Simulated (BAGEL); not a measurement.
# C2H8BN (SMILES BN(C)C) at HF/6-31G(d) (density fitting with cc-pvqz-jkfit, spherical functions)

Aim: the energy change on altering one bond length of C2H8BN at HF/6-31G* (density fitting with cc-pvqz-jkfit, spherical functions), from 2 runs. 

The results are computed with BAGEL 1.2.2.

### 1 The structure to begin with

The species is C2H8BN (12 atoms), meant as a singlet with charge 0. As SMILES, `BN(C)C`. The coordinates come from a PBE0-D4/def2-TZVP relaxation.

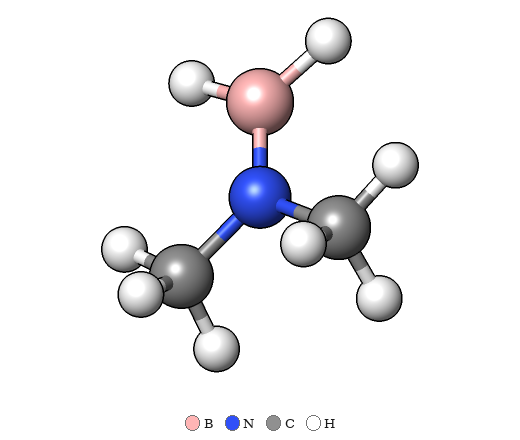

The structure, seen from a chosen angle (boron pink, nitrogen blue, carbon grey, hydrogen white).

### 2 The energy at HF/6-31G(d) (density fitting with cc-pvqz-jkfit, spherical functions)

File calc.json:

```json
{ "bagel" : [

{
  "title" : "molecule",
  "basis" : "6-31gs.json",
  "df_basis" : "cc-pvqz-jkfit",
  "angstrom" : "true",
  "geometry" : [
    { "atom" : "B", "xyz" : [   -0.114400,    1.570600,    0.019700 ] },
    { "atom" : "N", "xyz" : [   -0.008500,    0.190000,    0.004900 ] },
    { "atom" : "C", "xyz" : [   -0.578000,   -0.663300,    1.022900 ] },
    { "atom" : "C", "xyz" : [    0.682700,   -0.544600,   -1.030100 ] },
    { "atom" : "H", "xyz" : [    0.389000,    2.200100,   -0.866100 ] },
    { "atom" : "H", "xyz" : [   -0.706400,    2.097000,    0.918000 ] },
    { "atom" : "H", "xyz" : [   -1.301000,   -1.362400,    0.586800 ] },
    { "atom" : "H", "xyz" : [   -1.083500,   -0.057600,    1.772800 ] },
    { "atom" : "H", "xyz" : [    0.201000,   -1.257500,    1.514800 ] },
    { "atom" : "H", "xyz" : [    0.002400,   -1.239300,   -1.536500 ] },
    { "atom" : "H", "xyz" : [    1.089600,    0.147000,   -1.765500 ] },
    { "atom" : "H", "xyz" : [    1.504000,   -1.135200,   -0.607700 ] }
  ]
},
{
  "title" : "hf"
},
{
  "title" : "print",
  "file" : "orbitals.molden",
  "orbitals" : "true"
}

]}
```

The basis set 6-31G* is read from a file made from the Basis Set Exchange's data (not shown).

Launch:

```console
$ BAGEL_NUM_THREADS=1 BAGEL calc.json > calc.out
```

Standard output:

```text
* using 1 threads per process

  ===============================================================
  ===============================================================

  *** Geometry ***

  { "atom" : "B", "xyz" : [     -0.216185,      2.968004,      0.037228 ] },
  { "atom" : "N", "xyz" : [     -0.016063,      0.359048,      0.009260 ] },
  { "atom" : "C", "xyz" : [     -1.092262,     -1.253455,      1.933001 ] },
  { "atom" : "C", "xyz" : [      1.290116,     -1.029145,     -1.946607 ] },
  { "atom" : "H", "xyz" : [      0.735103,      4.157586,     -1.636692 ] },
  { "atom" : "H", "xyz" : [     -1.334903,      3.962756,      1.734769 ] },
  { "atom" : "H", "xyz" : [     -2.458534,     -2.574563,      1.108891 ] },
  { "atom" : "H", "xyz" : [     -2.047518,     -0.108848,      3.350106 ] },
  { "atom" : "H", "xyz" : [      0.379835,     -2.376331,      2.862557 ] },
  { "atom" : "H", "xyz" : [      0.004535,     -2.341938,     -2.903564 ] },
  { "atom" : "H", "xyz" : [      2.059046,      0.277790,     -3.336311 ] },
  { "atom" : "H", "xyz" : [      2.842148,     -2.145217,     -1.148387 ] },

  Number of auxiliary basis functions:      832

  Since a DF basis is specified, we compute 2- and 3-index integrals:
    o Being stored without compression. Storage requirement is 0.035 GB

  Number of basis functions:       72
  Number of electrons      :       32

    * METHOD: MOLECULE                             1.00

  *** RHF ***

  === Nuclear Repulsion ===
   121.9334609583

      * DIIS with orbital gradients will be used.

  === RHF iteration (6-31gs.json) ===
      0       -159.40085013          0.01945334           0.10
      1       -159.50831974          0.01031509           0.10
      2       -159.54082301          0.00242278           0.10
      3       -159.54299753          0.00027865           0.10
      4       -159.54303612          0.00005840           0.10
      5       -159.54303819          0.00001413           0.10
      6       -159.54303832          0.00000636           0.10
      7       -159.54303835          0.00000203           0.10
      8       -159.54303835          0.00000034           0.15
      9       -159.54303835          0.00000009           0.10
     10       -159.54303835          0.00000003           0.10
     11       -159.54303835          0.00000001           0.10
    * SCF iteration converged.

    * Permanent dipole moment:
           (   -0.051538,     0.672280,     0.007219) a.u.

    * METHOD: HF                                   1.52

    * METHOD: PRINT                                0.01

  ===============================================================
```

Wall time 2.9 s (1 thread of Intel Xeon Platinum 8259CL at 2.50GHz (Skylake/Cascade Lake), shared host); peak memory 0.14 GiB.

### 3 The distorted shape, same level

File job.json:

```json
{ "bagel": [

{
  "title": "molecule",
  "basis": "6-31gs.json",
  "df_basis": "cc-pvqz-jkfit",
  "angstrom": true,
  "geometry": [
    { "atom": "B", "xyz": [    0.037249,    1.388891,   -0.205268 ] },
    { "atom": "N", "xyz": [    0.143149,    0.008291,   -0.220068 ] },
    { "atom": "C", "xyz": [   -0.426351,   -0.845009,    0.797932 ] },
    { "atom": "C", "xyz": [    0.834349,   -0.726309,   -1.255068 ] },
    { "atom": "H", "xyz": [    0.540649,    2.018391,   -1.091068 ] },
    { "atom": "H", "xyz": [   -0.554751,    1.915291,    0.693032 ] },
    { "atom": "H", "xyz": [   -1.149351,   -1.544109,    0.361832 ] },
    { "atom": "H", "xyz": [   -1.083500,   -0.057600,    1.772800 ] },
    { "atom": "H", "xyz": [    0.352649,   -1.439209,    1.289832 ] },
    { "atom": "H", "xyz": [    0.154049,   -1.421009,   -1.761468 ] },
    { "atom": "H", "xyz": [    1.241249,   -0.034709,   -1.990468 ] },
    { "atom": "H", "xyz": [    1.655649,   -1.316909,   -0.832668 ] }
  ]
},
{ "title": "hf" },
{ "title": "print", "file": "orbitals.molden", "orbitals": true }

]}
```

The basis set 6-31G* is read from a file made from the Basis Set Exchange's data (not shown).

Launch:

```console
$ BAGEL_NUM_THREADS=1 BAGEL job.json > job.out
```

Standard output:

```text
* using 1 threads per process

  ===============================================================
  ===============================================================

  *** Geometry ***

  { "atom" : "B", "xyz" : [      0.070390,      2.624624,     -0.387900 ] },
  { "atom" : "N", "xyz" : [      0.270512,      0.015668,     -0.415868 ] },
  { "atom" : "C", "xyz" : [     -0.805687,     -1.596836,      1.507873 ] },
  { "atom" : "C", "xyz" : [      1.576691,     -1.372525,     -2.371735 ] },
  { "atom" : "H", "xyz" : [      1.021679,      3.814206,     -2.061820 ] },
  { "atom" : "H", "xyz" : [     -1.048327,      3.619375,      1.309641 ] },
  { "atom" : "H", "xyz" : [     -2.171959,     -2.917943,      0.683763 ] },
  { "atom" : "H", "xyz" : [     -2.047518,     -0.108848,      3.350106 ] },
  { "atom" : "H", "xyz" : [      0.666410,     -2.719711,      2.437429 ] },
  { "atom" : "H", "xyz" : [      0.291110,     -2.685318,     -3.328692 ] },
  { "atom" : "H", "xyz" : [      2.345621,     -0.065591,     -3.761439 ] },
  { "atom" : "H", "xyz" : [      3.128723,     -2.488597,     -1.573514 ] },

  Number of auxiliary basis functions:      832

  Since a DF basis is specified, we compute 2- and 3-index integrals:
    o Being stored without compression. Storage requirement is 0.035 GB

  Number of basis functions:       72
  Number of electrons      :       32

    * METHOD: MOLECULE                             1.00

  *** RHF ***

  === Nuclear Repulsion ===
   120.8345242173

      * DIIS with orbital gradients will be used.

  === RHF iteration (6-31gs.json) ===
      0       -159.35494907          0.01951361           0.10
      1       -159.46213788          0.01060006           0.10
      2       -159.49677403          0.00242577           0.10
      3       -159.49903743          0.00030031           0.10
      4       -159.49908433          0.00007475           0.10
      5       -159.49908891          0.00002001           0.10
      6       -159.49908929          0.00000866           0.10
      7       -159.49908935          0.00000283           0.10
      8       -159.49908936          0.00000055           0.10
      9       -159.49908936          0.00000021           0.11
     10       -159.49908936          0.00000006           0.10
     11       -159.49908936          0.00000002           0.10
     12       -159.49908936          0.00000000           0.10
    * SCF iteration converged.

    * Permanent dipole moment:
           (   -0.120399,     0.712920,     0.114069) a.u.

    * METHOD: HF                                   1.55

    * METHOD: PRINT                                0.01

  ===============================================================
```

Run time: 2.8 s. Hardware: 1 thread of Intel Xeon Platinum 8259CL at 2.50GHz (Skylake/Cascade Lake), shared host; peak memory 0.14 GiB.

### 4 Summary of results

Level: HF/6-31G* (density fitting with cc-pvqz-jkfit, spherical functions).

| quantity | value |
| --- | --- |
| first shape: total energy | -159.54304 Eh |
| first shape: dipole moment | 1.71 D |
| first shape: HOMO energy | -10.31 eV |
| first shape: LUMO energy | 4.65 eV |
| first shape: HOMO–LUMO gap | 14.96 eV |
| distorted shape: total energy | -159.49909 Eh |
| distorted shape: dipole moment | 1.86 D |
| distorted shape: HOMO energy | -10.41 eV |
| distorted shape: LUMO energy | 4.63 eV |
| distorted shape: HOMO–LUMO gap | 15.03 eV |
| energy change with the C3–H8 bond stretched from 1.088 to 1.415 Å | 1.196 eV |

With the C3–H8 bond stretched from 1.088 to 1.415 Å the energy rises by 1.20 eV (28 kcal/mol). The first shape isn't relaxed at this level, so the change isn't measured from a minimum.
